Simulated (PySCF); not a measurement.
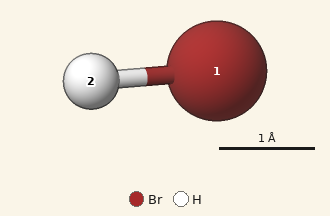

The input geometry (ball-and-stick view, seen at a tilt; atoms are numbered from 1 in the order of the input). Bond lengths as drawn: Br–H 1.43 Å.

Run report: HBr (charge +1), geometry relaxation

HBr, charge +1, multiplicity 2, computed with HF/6-31G*, UHF (PySCF 2.14.0).

The atoms were displaced at random from an optimised geometry. The geometry is that of the parent species in another charge or spin state. Figures and captions count atoms from 1; the log counts them from 0 in places.

### Input (run.py)
```python
import numpy
from pyscf import gto, scf, symm
from pyscf.hessian import thermo
from pyscf.geomopt.geometric_solver import kernel as optimise

mol = gto.M(
    atom='''
Br    -1.176835     0.480712    -0.558730
H      1.126623    -0.402999     0.561196
''',
    unit='bohr',
    spin=1,
    basis='6-31g*',
    max_memory=1860,
    charge=1,
    verbose=3,
)

calc0 = scf.UHF(mol)
calc0.conv_tol = 1e-10
calc0 = calc0.newton()
converged, mol_eq = optimise(calc0, maxsteps=80)
print('converged:', converged)
print(mol_eq.tostring())

calc0.reset(mol_eq)
mol = mol_eq
calc0.kernel()
e_tot = calc0.e_tot
print(f'total energy: {e_tot:.8f} hartree')
hess = calc0.Hessian().kernel()
modes = thermo.harmonic_analysis(mol, hess)
print('frequencies (1/cm)', numpy.round(modes['freq_wavenumber'], 1))
symm.geom.TOLERANCE = 1e-3  # for the symmetry number
th = thermo.thermo(calc0, modes['freq_au'], 298.15, 101325)
thermo.dump_thermo(mol, th)
```

Run on 1 thread of Arm Neoverse V2, 24 GiB of memory available, shared host.

Launched with:
```bash
OMP_NUM_THREADS=1 python run.py
```

### The program's output
```
#|     Arguments passed to driver run_optimizer():      |#
customengine              <pyscf.geomopt.geometric_solver.PySCFEngine object>
maxiter                   80
----------------------------------------------------------
Custom engine selected.
Bonds will be generated from interatomic distances less than 1.20 times sum of covalent radii
6 internal coordinates being used (instead of 6 Cartesians)
Internal coordinate system (atoms numbered from 1):
Distance 1-2
Translation-X 1-2
Translation-Y 1-2
Translation-Z 1-2
Rotation-A 1-2
Rotation-B 1-2
Rotation-C 1-2
<class 'geometric.internal.Distance'> : 1
<class 'geometric.internal.TranslationX'> : 1
<class 'geometric.internal.TranslationY'> : 1
<class 'geometric.internal.TranslationZ'> : 1
<class 'geometric.internal.RotationA'> : 1
<class 'geometric.internal.RotationB'> : 1
<class 'geometric.internal.RotationC'> : 1
> ===== Optimization Info: ====
> Job type: Energy minimization
> Maximum number of optimization cycles: 80
> Initial / maximum trust radius (Angstrom): 0.100 / 0.300
> Convergence Criteria:
> Will converge when all 5 criteria are reached:
>  |Delta-E| < 1.00e-06
>  RMS-Grad  < 3.00e-04
>  Max-Grad  < 4.50e-04
>  RMS-Disp  < 1.20e-03
>  Max-Disp  < 1.80e-03
> === End Optimization Info ===

Geometry optimization cycle 1
Cartesian coordinates (Angstrom)
 Atom        New coordinates             dX        dY        dZ
  Br  -0.622754   0.254382  -0.295667    0.000000  0.000000  0.000000
   H   0.596183  -0.213258   0.296972    0.000000  0.000000 -0.000000

WARN: HOMO -0.40495439770064 >= LUMO -0.40495439770064

converged SCF energy = -2572.28668132242  <S^2> = 0.75790087  2S+1 = 2.0078853
--------------- SecondOrderUHF_Scanner gradients ---------------
         x                y                z
0 Br     0.0007184756    -0.0002756398     0.0003493181
1 H    -0.0007184756     0.0002756398    -0.0003493181
----------------------------------------------
cycle 1: E = -2572.28668132  dE = -2572.29  norm(grad) = 0.00119516
Step    0 : Gradient = 8.451e-04/8.451e-04 (rms/max) Energy = -2572.2866813224
Hessian Eigenvalues: 5.00000e-02 5.00000e-02 5.00000e-02 ... 5.00000e-02 5.00000e-02 2.01437e-01

Geometry optimization cycle 2
Cartesian coordinates (Angstrom)
 Atom        New coordinates             dX        dY        dZ
  Br  -0.623698   0.254744  -0.296126   -0.000944  0.000362 -0.000459
   H   0.597127  -0.213620   0.297431    0.000944 -0.000362  0.000459
converged SCF energy = -2572.2866825037  <S^2> = 0.75791095  2S+1 = 2.0078954
--------------- SecondOrderUHF_Scanner gradients ---------------
         x                y                z
0 Br    -0.0002377409     0.0000912082    -0.0001155880
1 H     0.0002377409    -0.0000912082     0.0001155880
----------------------------------------------
cycle 2: E = -2572.2866825  dE = -1.18128e-06  norm(grad) = 0.000395475
Step    1 : Displace = 1.110e-03/1.110e-03 (rms/max) Trust = 1.000e-01 (=) Grad = 2.796e-04/2.796e-04 (rms/max) E (change) = -2572.2866825037 (-1.181e-06) Quality = 0.666
Hessian Eigenvalues: 5.00000e-02 5.00000e-02 5.00000e-02 ... 5.00000e-02 5.00000e-02 2.68092e-01

Geometry optimization cycle 3
Cartesian coordinates (Angstrom)
 Atom        New coordinates             dX        dY        dZ
  Br  -0.623463   0.254654  -0.296012    0.000235 -0.000090  0.000114
   H   0.596892  -0.213530   0.297317   -0.000235  0.000090 -0.000114
converged SCF energy = -2572.28668265025  <S^2> = 0.75790862  2S+1 = 2.007893
--------------- SecondOrderUHF_Scanner gradients ---------------
         x                y                z
0 Br    -0.0000010489     0.0000004024    -0.0000005099
1 H     0.0000010489    -0.0000004024     0.0000005099
----------------------------------------------
cycle 3: E = -2572.28668265  dE = -1.46553e-07  norm(grad) = 1.74474e-06
```

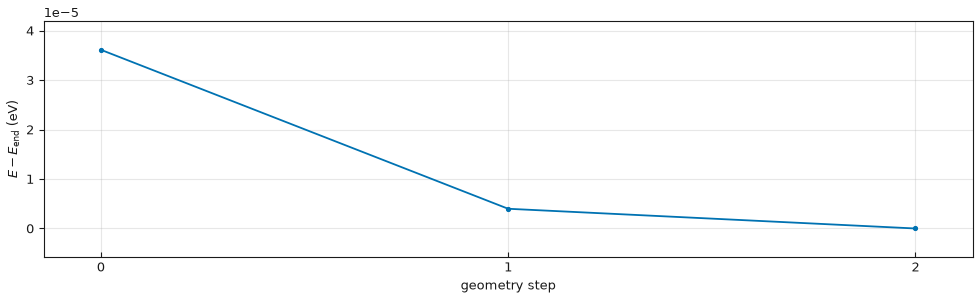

Progress of the relaxation, step by step (steps are counted from 0). No atom moves by more than 0.005 Å after the best rigid fit. The energy falls by next to nothing (0.0 eV) in 2 geometry steps. Largest force component: 0.037 eV/Å at the start, under 0.0001 eV/Å at the end.

```
Step    2 : Displace = 2.760e-04/2.760e-04 (rms/max) Trust = 1.000e-01 (=) Grad = 1.234e-06/1.234e-06 (rms/max) E (change) = -2572.2866826503 (-1.466e-07) Quality = 1.005
Hessian Eigenvalues: 5.00000e-02 5.00000e-02 5.00000e-02 ... 5.00000e-02 5.00000e-02 2.68092e-01
Converged! =D

converged: True
Br         -0.62346335        0.25465387       -0.29601194
H           0.59689230       -0.21352992        0.29731689

WARN: HOMO -0.40490452540487 >= LUMO -0.40490452540487

converged SCF energy = -2572.28668265025  <S^2> = 0.75790837  2S+1 = 2.0078928
total energy: -2572.28668265 hartree
frequencies (1/cm) [2663.6]
temperature 298.1500 [K]
pressure 101325.00 [Pa]
Rotational constants [GHz] inf 246.39269 246.39269
Symmetry number 1
Zero-point energy (ZPE) 0.00607 [Eh]   15931.641 [J/mol]
                           tot       elec      trans        rot        vib
Entropy [J/mol/K]       204.450      5.763    163.538     35.148      0.000
Cv [J/mol/K]             20.790      0.000     12.472      8.314      0.004
Cp [J/mol/K]             29.104      0.000     20.786      8.314      0.004
Internal energy [J/mol]                      3718.434   2478.956  15931.725
Internal energy [Eh]   -2572.27825  -2572.28668
Enthalpy [J/mol]                             6197.391   2478.956  15931.725
Enthalpy [Eh]          -2572.27731
Gibbs free energy [J/mol]                  -42561.605  -8000.538  15931.635
Gibbs free energy [Eh] -2572.30053
```

### Trajectory as extended XYZ (Å, eV, eV/Å), 3 frames, from step=0 to step=2
```
2
Properties=species:S:1:pos:R:3:forces:R:3 step=0 energy=-69995.48642
Br   -0.6228    0.2544   -0.2957   -0.0369   0.0142  -0.0180
H     0.5962   -0.2133    0.2970    0.0369  -0.0142   0.0180
2
Properties=species:S:1:pos:R:3:forces:R:3 step=1 energy=-69995.48645
Br   -0.6237    0.2547   -0.2961    0.0122  -0.0047   0.0059
H     0.5971   -0.2136    0.2974   -0.0122   0.0047  -0.0059
2
Properties=species:S:1:pos:R:3:forces:R:3 step=2 energy=-69995.48646
Br   -0.6235    0.2547   -0.2960    0.0001   0.0000   0.0000
H     0.5969   -0.2135    0.2973   -0.0001   0.0000   0.0000
```

### Results in brief

- outcome: converged
- total energy: −2572.286683 hartree
- basis functions: 34
- ⟨S²⟩: 0.758
- zero-point energy: 0.006068 hartree
- wavenumbers, lowest and highest: 2664 cm⁻¹
- wall time: 8.4 s
- peak memory: 0.14 GiB

Further notes kept with the run: dipole of an ion depends on the origin.
